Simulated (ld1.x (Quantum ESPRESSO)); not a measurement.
**A TM potential for Nd, from input to tests**

Do these settings give a usable potential? It is generated, then checked for transferability, scattering, ghosts and hardness.

Program: ld1.x (Quantum ESPRESSO) 7.5. Reference atom: PBE, scalar-relativistic, spherical and spin-unpolarised. All values are calculated.

## 1. Starting point

Typed settings, in words:

* element: neodymium (Nd, Z = 60)
* type: norm-conserving Troullier–Martins (Kleinman–Bylander form)
* frozen core: [Xe]
* valence charge: 6
* reference configuration: 4f3.5 5d0.5 6s2 6p0
* partial waves: 6s (bound): rc 2.90 bohr; 6p (bound, empty): rc 4.20 bohr; 5d (bound): rc 3.20 bohr; 4f (bound): rc 0.80 bohr
* local potential: all-electron potential smoothed inside 0.60 bohr (lloc = -2)
* core correction: not asked for

An earlier all-electron run gives the scale for the radii.

All-electron outer shells of the reference configuration (PBE, scalar-relativistic, ld1.x):

```tsv
shell	level (eV)	outermost node (bohr)	outermost maximum (bohr)
5s	-42.04	0.72	1.31
5p	-23.36	0.77	1.48
4f	-4.16	–	0.66
6s	-3.70	1.76	3.69
5d	-2.41	0.88	2.16
6p	-1.30	2.10	4.92
```

## 2. Generating the potential

The input, Nd.in:

```
 &input
   title='Nd', zed=60., rel=1, dft='PBE', iswitch=3,
   config='[Xe] 4f3.5 5d0.5 6s2 6p0',
   nld=4, rlderiv=4.55, eminld=-2.0, emaxld=5.0, deld=0.02
 /
 &inputp
   pseudotype=2, tm=.true., lloc=-2, rcloc=0.60,
   nlcc=.false.,
   file_pseudopw='Nd.UPF', file_wfcaegen='ae.wfc', file_wfcncgen='nc.wfc', file_beta='beta', file_chi='chi'
 /
4
6S  1  0   2.00   0.00  2.90  2.90  0.0
6P  2  1   0.00   0.00  4.20  4.20  0.0
5D  3  2   0.50   0.00  3.20  3.20  0.0
4F  4  3   3.50   0.00  0.80  0.80  0.0
 &test
   configts(1)='4f3.5 5d0.5 6s2 6p0'
 /
```

On the command line:

```bash
$ ld1.x < Nd.in > Nd.out
```

What the program wrote to Nd.out (without the banner and most projector matrices):

```text
     Program LD1 v.7.5
     --------------------------- All-electron run ----------------------------

     Nd
     scalar relativistic calculation

     atomic number is 60.00
     dft =PBE   lsd =0 sic =0 latt =0  beta=0.20 tr2=1.0E-14
     Exchange-correlation= PBE
                           (   1   4   3   4   0   0   0)
     mesh =1257 r(mesh) = 100.04854 a.u. xmin = -7.00 dx = 0.01250
     1 Ry =  13.60569312 eV, c = 137.03599908

     n l     nl                  e(Ry)          e(Ha)          e(eV)
     1 0     1S 1( 2.00)     -3190.3242     -1595.1621    -43406.5716
     2 0     2S 1( 2.00)      -516.2018      -258.1009     -7023.2828
     2 1     2P 1( 6.00)      -461.4503      -230.7251     -6278.3511
     3 0     3S 1( 2.00)      -112.1968       -56.0984     -1526.5146
     3 1     3P 1( 6.00)       -94.9326       -47.4663     -1291.6245
     4 0     4S 1( 2.00)       -22.5002       -11.2501      -306.1310
     4 1     4P 1( 6.00)       -16.8418        -8.4209      -229.1439
     3 2     3D 1(10.00)       -70.9910       -35.4955      -965.8816
     5 0     5S 1( 2.00)        -3.0902        -1.5451       -42.0447
     5 1     5P 1( 6.00)        -1.7170        -0.8585       -23.3612
     4 2     4D 1(10.00)        -8.7986        -4.3993      -119.7114
     4 3     4F 1( 3.50)        -0.3057        -0.1529        -4.1595
     5 2     5D 1( 0.50)        -0.1774        -0.0887        -2.4133
     6 0     6S 1( 2.00)        -0.2720        -0.1360        -3.7008
     6 1     6P 1( 0.00)        -0.0954        -0.0477        -1.2981

     final scf error:  2.0E-15 reached in  31 iterations

     Etot =  -19247.946966 Ry,   -9623.973483 Ha, -261881.659661 eV

     Ekin =   20487.202131 Ry,   10243.601065 Ha,  278742.585140 eV
     Encl =  -46737.309205 Ry,  -23368.654603 Ha, -635893.486442 eV
     Eh   =    7446.111882 Ry,    3723.055941 Ha,  101309.513230 eV
     Exc  =    -443.951773 Ry,    -221.975887 Ha,   -6040.271589 eV

     normalization and overlap integrals

     s(1S/1S) =  1.000000  <r> =   0.0236  <r2> =    0.0008  r(max) =   0.0151
     s(2S/2S) =  1.000000  <r> =   0.1010  <r2> =    0.0120  r(max) =   0.0857
     s(2P/2P) =  1.000000  <r> =   0.0888  <r2> =    0.0096  r(max) =   0.0693
     s(3S/3S) =  1.000000  <r> =   0.2663  <r2> =    0.0810  r(max) =   0.2449
     s(3P/3P) =  1.000000  <r> =   0.2645  <r2> =    0.0811  r(max) =   0.2389
     s(4S/4S) =  1.000000  <r> =   0.6068  <r2> =    0.4155  r(max) =   0.5659
     s(4P/4P) =  1.000000  <r> =   0.6424  <r2> =    0.4692  r(max) =   0.5875
     s(3D/3D) =  1.000000  <r> =   0.2417  <r2> =    0.0688  r(max) =   0.1956
     s(5S/5S) =  1.000000  <r> =   1.4611  <r2> =    2.4003  r(max) =   1.3076
     s(5P/5P) =  1.000000  <r> =   1.7069  <r2> =    3.3092  r(max) =   1.4816
     s(4D/4D) =  1.000000  <r> =   0.7053  <r2> =    0.5771  r(max) =   0.6176
     s(4F/4F) =  1.000000  <r> =   1.0533  <r2> =    1.5135  r(max) =   0.6575
     s(5D/5D) =  1.000000  <r> =   3.0825  <r2> =   11.7141  r(max) =   2.1558
     s(6S/6S) =  1.000000  <r> =   4.3205  <r2> =   21.1745  r(max) =   3.6901
     s(6P/6P) =  1.000000  <r> =   5.9630  <r2> =   40.8556  r(max) =   4.9192

     ------------------------ End of All-electron run ------------------------

     --------------------- Generating NC pseudopotential ---------------------

      Generating local potential from pseudized AE potential:
      Matching radius rcloc =   0.6000
      Enforcing V''(0)=0 (lloc=-2)

      Local pseudo, rcloc= 0.595 Estimated cut-off energy=    85.70 Ry

      Wfc   6S  rcut= 2.874  Using Troullier-Martins method

      Wfc   6P  rcut= 4.181  Using Troullier-Martins method

      Wfc   5D  rcut= 3.176  Using Troullier-Martins method

      Wfc   4F  rcut= 0.803  Using Troullier-Martins method

     ------------------- End of pseudopotential generation -------------------

     [... the all-electron block is printed once more ...]


     Computing logarithmic derivative in   4.53545
     Computing logarithmic derivative in   4.53545
     Computing the partial wave expansion
     R is outside the sphere for l=    0 j= 0.00
     R is outside the sphere for l=    1 j= 0.00
     R is outside the sphere for l=    2 j= 0.00
     R is outside the sphere for l=    3 j= 0.00

     ---------------------- Testing the pseudopotential ----------------------

     Nd
     scalar relativistic calculation

     atomic number is 60.00   valence charge is  6.00
     dft =PBE   lsd =0 sic =0 latt =0  beta=0.20 tr2=1.0E-14
     mesh =1257 r(mesh) = 100.04854 xmin = -7.00 dx = 0.01250

     n l     nl             e AE (Ry)        e PS (Ry)    De AE-PS (Ry)
     4 3     4F   1( 3.50)       -0.30572       -0.30517       -0.00055
     3 2     5D   1( 0.50)       -0.17737       -0.17737        0.00000
     1 0     6S   1( 2.00)       -0.27200       -0.27200       -0.00000
     2 1     6P   1( 0.00)       -0.09541       -0.09541       -0.00000

     eps = 6.1E-15  iter = 22

     Etot =  -19247.946966 Ry,   -9623.973483 Ha, -261881.659661 eV
     Etotps =   -17.761421 Ry,      -8.880711 Ha,    -241.656445 eV

     Ekin =      96.633897 Ry,      48.316948 Ha,    1314.771147 eV
     Encl =    -116.994311 Ry,     -58.497155 Ha,   -1591.788687 eV
     Ehrt =      17.399852 Ry,       8.699926 Ha,     236.737043 eV
     Ecxc =      -4.666647 Ry,      -2.333324 Ha,     -63.492968 eV
     Epseu=     -10.134212 Ry,      -5.067106 Ha,    -137.882979 eV

     ---------------------- End of pseudopotential test ----------------------
```

Wall time 3.9 s (1 thread of Intel Xeon Platinum 8488C, shared host). (Generation and the later configuration tests together.)

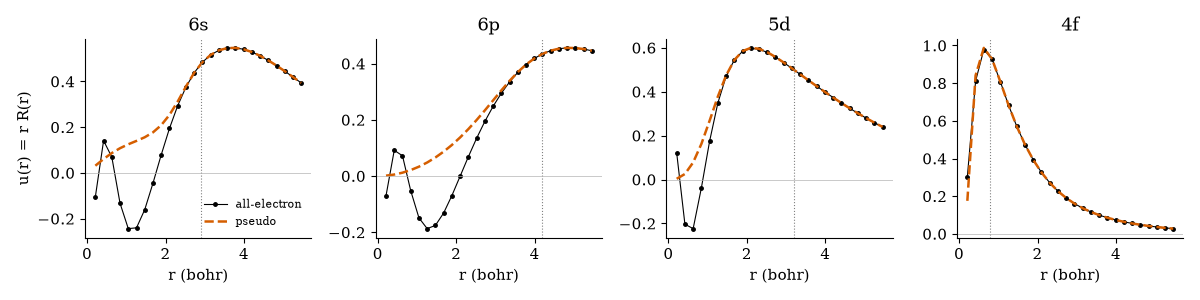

Bound waves of the atom and their pseudo partners (6s, 6p, 5d, 4f), with the matching radii dotted. The curves join 26 sampled radii, too few to resolve the innermost nodes.

## 3. Testing the new file in other configurations

The input, Nd.test.in:

```
 &input
   title='Nd', zed=60., rel=1, dft='PBE', iswitch=2,
   config='[Xe] 4f3.5 5d0.5 6s2 6p0'
 /
 &test
   file_pseudo='Nd.UPF', nconf=8,
   configts(1)='4f3.5 5d0.5 6s2 6p0',
   configts(2)='4f4 5d0 6s2 6p0',
   configts(3)='4f4 5d0 6s1 6p0',
   configts(4)='4f4 5d0 6s0 6p0',
   configts(5)='4f3 5d1 6s2 6p0',
   configts(6)='4f4 5d1 6s1 6p0',
   configts(7)='4f3 5d0 6s0 6p0',
   configts(8)='4f2 5d0 6s0 6p0'
 /
```

On the command line:

```bash
$ ld1.x < Nd.test.in > Nd.test.out
```

Nd.test.out, the pseudopotential blocks, each with the warnings that came before it:

```text
     ---------------------- Testing the pseudopotential ----------------------

     Nd
     scalar relativistic calculation

     atomic number is 60.00   valence charge is  6.00
     dft =PBE   lsd =0 sic =0 latt =0  beta=0.20 tr2=1.0E-14
     mesh =1257 r(mesh) = 100.04854 xmin = -7.00 dx = 0.01250

     n l     nl             e AE (Ry)        e PS (Ry)    De AE-PS (Ry)
     4 3     4F   1( 3.50)       -0.30572       -0.30517       -0.00055
     3 2     5D   1( 0.50)       -0.17737       -0.17737        0.00000
     1 0     6S   1( 2.00)       -0.27200       -0.27200       -0.00000
     2 1     6P   1( 0.00)       -0.09541       -0.09541       -0.00000

     eps = 7.7E-15  iter = 21

     Etot =  -19247.946966 Ry,   -9623.973483 Ha, -261881.659661 eV
     Etotps =   -17.761421 Ry,      -8.880711 Ha,    -241.656445 eV

     Ekin =      96.633897 Ry,      48.316948 Ha,    1314.771147 eV
     Encl =    -116.994311 Ry,     -58.497155 Ha,   -1591.788687 eV
     Ehrt =      17.399852 Ry,       8.699926 Ha,     236.737043 eV
     Ecxc =      -4.666647 Ry,      -2.333324 Ha,     -63.492968 eV
     Epseu=     -10.134212 Ry,      -5.067106 Ha,    -137.882979 eV

     ---------------------- End of pseudopotential test ----------------------

     Warning: n=2, l=1 expected 0 nodes, found 1
     ---------------------- Testing the pseudopotential ----------------------

     Nd
     [...]
     n l     nl             e AE (Ry)        e PS (Ry)    De AE-PS (Ry)
     4 3     4F   1( 4.00)       -0.12871       -0.09503       -0.03367  !
     3 2     5D   1( 0.00)       -0.14092       -0.13422       -0.00670  !
     1 0     6S   1( 2.00)       -0.25737       -0.25909        0.00172
     2 1     6P   1( 0.00)       -0.09054       -0.09054        0.00000

     eps = 9.6E-15  iter = 43

     Etot =  -19247.976098 Ry,   -9623.988049 Ha, -261882.056035 eV
     Etotps =   -17.781584 Ry,      -8.890792 Ha,    -241.930772 eV
     dEtot_ae =      -0.029133 Ry
     dEtot_ps =      -0.020163 Ry,   Delta E=      -0.008970 Ry

     [...]
     ---------------------- End of pseudopotential test ----------------------

     ---------------------- Testing the pseudopotential ----------------------

     Nd
     [...]
     n l     nl             e AE (Ry)        e PS (Ry)    De AE-PS (Ry)
     4 3     4F   1( 4.00)       -0.56207       -0.51720       -0.04488  !
     3 2     5D   1( 0.00)       -0.53759       -0.52179       -0.01580  !
     1 0     6S   1( 1.00)       -0.60255       -0.59754       -0.00502  !
     2 1     6P   1( 0.00)       -0.38499       -0.38786        0.00287

     eps = 3.2E-15  iter = 27

     Etot =  -19247.549946 Ry,   -9623.774973 Ha, -261876.257938 eV
     Etotps =   -17.355614 Ry,      -8.677807 Ha,    -236.135162 eV
     dEtot_ae =       0.397019 Ry
     dEtot_ps =       0.405807 Ry,   Delta E=      -0.008787 Ry

     [...]
     ---------------------- End of pseudopotential test ----------------------

     ---------------------- Testing the pseudopotential ----------------------

     Nd
     [...]
     n l     nl             e AE (Ry)        e PS (Ry)    De AE-PS (Ry)
     4 3     4F   1( 4.00)       -1.07123       -1.01114       -0.06009  !
     3 2     5D   1( 0.00)       -0.99726       -0.95172       -0.04554  !
     1 0     6S   1( 0.00)       -0.98448       -0.93238       -0.05210  !
     2 1     6P   1( 0.00)       -0.70745       -0.67229       -0.03516  !

     eps = 6.7E-17  iter =  9

     Etot =  -19246.757139 Ry,   -9623.378569 Ha, -261865.471244 eV
     Etotps =   -16.587855 Ry,      -8.293927 Ha,    -225.689265 eV
     dEtot_ae =       1.189827 Ry
     dEtot_ps =       1.173566 Ry,   Delta E=       0.016261 Ry

     [...]
     ---------------------- End of pseudopotential test ----------------------

     Warning: n=3, l=2 expected 0 nodes, found 1
     ---------------------- Testing the pseudopotential ----------------------

     Nd
     [...]
     n l     nl             e AE (Ry)        e PS (Ry)    De AE-PS (Ry)
     4 3     4F   1( 3.00)       -0.50746       -0.55257        0.04512  !
     3 2     5D   1( 1.00)       -0.21491       -0.22393        0.00902  !
     1 0     6S   1( 2.00)       -0.28436       -0.28158       -0.00278
     2 1     6P   1( 0.00)       -0.09861       -0.09306       -0.00555  !

     eps = 5.8E-15  iter = 30

     Etot =  -19247.841079 Ry,   -9623.920540 Ha, -261880.219007 eV
     Etotps =   -17.648222 Ry,      -8.824111 Ha,    -240.116288 eV
     dEtot_ae =       0.105886 Ry
     dEtot_ps =       0.113199 Ry,   Delta E=      -0.007313 Ry

     [...]
     ---------------------- End of pseudopotential test ----------------------

     BEWARE! Errors in PS-KS equations
     Warning: n=1, l=0 expected 0 nodes, found 1
     Warning: n=4, l=3 expected 0 nodes, found 1
     ---------------------- Testing the pseudopotential ----------------------

     Nd
     [...]
     n l     nl             e AE (Ry)        e PS (Ry)    De AE-PS (Ry)
     4 3     4F   1( 4.00)       -0.05019       -0.03776       -0.01243  !
     3 2     5D   1( 1.00)       -0.09422       -0.03730       -0.05692  !
     1 0     6S   1( 1.00)       -0.22720       -0.47692        0.24972  !
     2 1     6P   1( 0.00)       -0.07612       -0.07612        0.00000

     eps = 9.1E-15  iter =109

     Etot =  -19247.850668 Ry,   -9623.925334 Ha, -261880.349468 eV
     Etotps =    -0.665255 Ry,      -0.332628 Ha,      -9.051256 eV
     dEtot_ae =       0.096297 Ry
     dEtot_ps =      17.096166 Ry,   Delta E=     -16.999869 Ry

     [...]
     ---------------------- End of pseudopotential test ----------------------

     ---------------------- Testing the pseudopotential ----------------------

     Nd
     [...]
     n l     nl             e AE (Ry)        e PS (Ry)    De AE-PS (Ry)
     4 3     4F   1( 3.00)       -2.26253       -2.38054        0.11801  !
     3 2     5D   1( 0.00)       -1.77290       -1.77290        0.00000
     1 0     6S   1( 0.00)       -1.56798       -1.79354        0.22555  !
     2 1     6P   1( 0.00)       -1.21126       -1.21126        0.00000

     eps = 6.7E-15  iter = 14

     Etot =  -19245.107187 Ry,   -9622.553593 Ha, -261843.022501 eV
     Etotps =   -14.923621 Ry,      -7.461810 Ha,    -203.046202 eV
     dEtot_ae =       2.839779 Ry
     dEtot_ps =       2.837801 Ry,   Delta E=       0.001978 Ry

     [...]
     ---------------------- End of pseudopotential test ----------------------

     ---------------------- Testing the pseudopotential ----------------------

     Nd
     [...]
     n l     nl             e AE (Ry)        e PS (Ry)    De AE-PS (Ry)
     4 3     4F   1( 2.00)       -3.65761       -4.05373        0.39612  !
     3 2     5D   1( 0.00)       -2.66043       -2.66043        0.00000
     1 0     6S   1( 0.00)       -2.22869       -2.22869        0.00000
     2 1     6P   1( 0.00)       -1.79880       -1.79880        0.00000

     eps = 4.7E-15  iter =  7

     Etot =  -19242.158684 Ry,   -9621.079342 Ha, -261802.906073 eV
     Etotps =   -11.726215 Ry,      -5.863108 Ha,    -159.543284 eV
     dEtot_ae =       5.788282 Ry
     dEtot_ps =       6.035206 Ry,   Delta E=      -0.246924 Ry

     [...]
     ---------------------- End of pseudopotential test ----------------------
```

1 test gave no usable energy difference (4f4 5d1 6s1 6p0).

Energies count from the reference configuration 4f3.5 5d0.5 6s2 6p0; the error is all-electron less pseudo. A star marks tests that logged a warning.

| valence configuration | charge | ΔE all-electron (eV) | error AE − PS (meV) |
| --- | --- | --- | --- |
| 4f4 5d0 6s2 6p0 * | 0 | -0.396 | -122 |
| 4f4 5d0 6s1 6p0 | +1 | 5.402 | -120 |
| 4f4 5d0 6s0 6p0 | +2 | 16.188 | +221 |
| 4f3 5d1 6s2 6p0 * | 0 | 1.441 | -99 |
| 4f3 5d0 6s0 6p0 | +3 | 38.637 | +27 |
| 4f2 5d0 6s0 6p0 | +4 | 78.754 | -3360 |

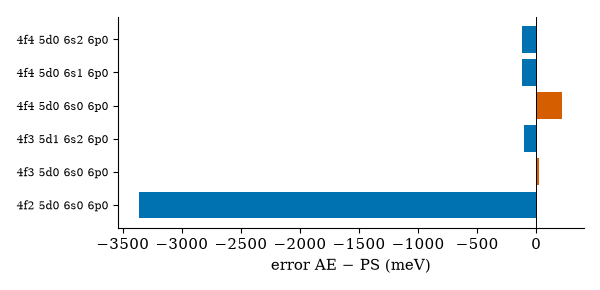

Error of the potential in each test configuration.

## 4. Does it scatter like the atom?

Taken from the files of the generation run. The phase is arctan(r·u′/u) with u = r·R, unwrapped, with energies in Ry. A pole is an energy at which the radial function vanishes at the test radius. The pseudo phase is shifted by a multiple of π to meet the all-electron one at the reference energy. Levels narrower than the energy grid can be missing from the poles. The last column is the largest difference on the grid between −1 and +1 Ry.

| channel | radius (bohr) | reference (Ry) | poles AE | poles PS | window around the reference with phases within 0.05 rad (Ry) | largest difference near zero (rad) |
| --- | --- | --- | --- | --- | --- | --- |
| s | 4.54 | -0.27 | 0.26, 3.12 | 0.17, 0.63, 3.78 | below 0.2 | 3.019 |
| p | 4.54 | -0.10 | -1.70, 0.82, 3.88 | 0.68, 2.34 | -1.7 to 0.7 | 0.072 |
| d | 4.54 | -0.18 | -0.03, 1.94 | -0.03, 1.94 | below 3.4 | 0.002 |
| f | 4.54 | -0.31 | -0.31, 1.41, 3.75 | -0.31, 1.41, 3.75 | the whole range | 0.007 |

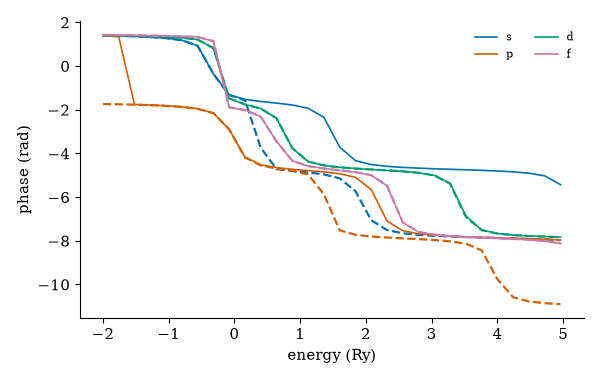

All-electron (solid) and pseudo (dashed) phases against energy.

## 5. Cutoff and ghost test in a Bessel basis

This step uses the generator's waves and projectors in a separate script. Basis: spherical Bessel functions vanishing at 20 bohr, q² up to the cutoff; potential fixed at the reference.

All-electron valence levels (Ry): 6s -0.2720, 6p -0.0954, 5d -0.1774, 4f -0.3057. The lowest levels of each channel (Ry) by cutoff; the last column sums, over occupied levels, occupation times the distance from the level at 400 Ry. A positive value at high cutoff is not a bound level.

```tsv
cutoff (Ry)	s #1	s #2	s #3	p #1	p #2	p #3	d #1	d #2	f #1	Σ f·Δε (mRy)
8	-12.7226	-0.2706	0.0006	-3.7688	-0.0954	0.0450	-0.1561	0.0446	0.0904	1394.6
18	-25.1044	-0.8899	-0.2718	-11.6696	-0.0954	0.0448	-0.1774	0.0426	0.0904	1381.5
35	-36.6968	-3.5884	-0.2720	-21.7971	-0.3461	-0.0954	-0.1774	0.0426	0.0904	1381.0
55	-43.2568	-6.3504	-0.2720	-28.0834	-1.5134	-0.0954	-0.1774	0.0426	0.0903	1380.8
90	-46.5657	-9.1212	-0.2720	-32.8419	-2.9561	-0.0954	-2.6303	-0.1774	0.0903	1380.7
140	-47.2073	-10.5435	-0.2720	-34.2470	-3.7841	-0.0954	-4.7803	-0.1774	0.0902	1380.2
230	-47.2303	-10.7867	-0.2720	-34.3675	-3.9654	-0.0954	-5.2050	-0.1774	-0.1067	691.0
400	-47.2353	-10.7896	-0.2720	-34.3708	-3.9671	-0.0954	-5.2101	-0.1774	-0.3042	0.0
```

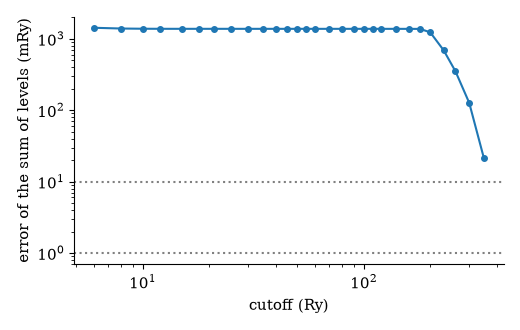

Occupation-weighted error of the valence levels against the cutoff; the dotted lines mark 10 and 1 mRy.

The sum stays within 10 mRy only somewhere over 300 Ry and within 1 mRy only somewhere over 300 Ry. The sum leaves out empty levels, which can need more. Ghost test: ghost states, bound below the all-electron valence or empty levels of the same l: s at -642.7 eV, p at -467.6 eV, s at -146.8 eV, d at -70.9 eV, p at -54.0 eV.

## 6. Results

| quantity | value |
| --- | --- |
| cutoffs for 10 and 1 mRy, occupied levels | over 300 Ry and over 300 Ry |
| bound ghosts | s at -642.67 eV, p at -467.64 eV, s at -146.80 eV, d at -70.89 eV and 1 more |
| largest test error (AE − PS) | -3360 meV, for 4f2 5d0 6s0 6p0 (1 test unsolved) |
| largest phase difference near zero energy, channels read | 3.019 rad |

What this shows: A bound ghost (s, p, d) makes it unfit for use: electrons can fall into a state that the atom doesn't have. By total energies transferability is poor: the largest error is 3360 meV on 78.8 eV, for 4f2 5d0 6s0 6p0. That test lies far up in energy; among those under 40 eV, nearer to bonding, the largest error is 221 meV. Of the tests 1 gave no usable energy difference, which is a warning in itself. It counts as very hard, with over 300 Ry needed at the looser tolerance. The slowest occupied level is 4f: taken alone it needs over 300 Ry to come within 1 mRy, against 15 Ry for 5d. Near zero energy the largest phase difference among the channels read is 3.02 rad, in the s channel. A step near π is an extra or missing state, not a misfit of shape. These are tests on the free atom; a crystal test is still owed.
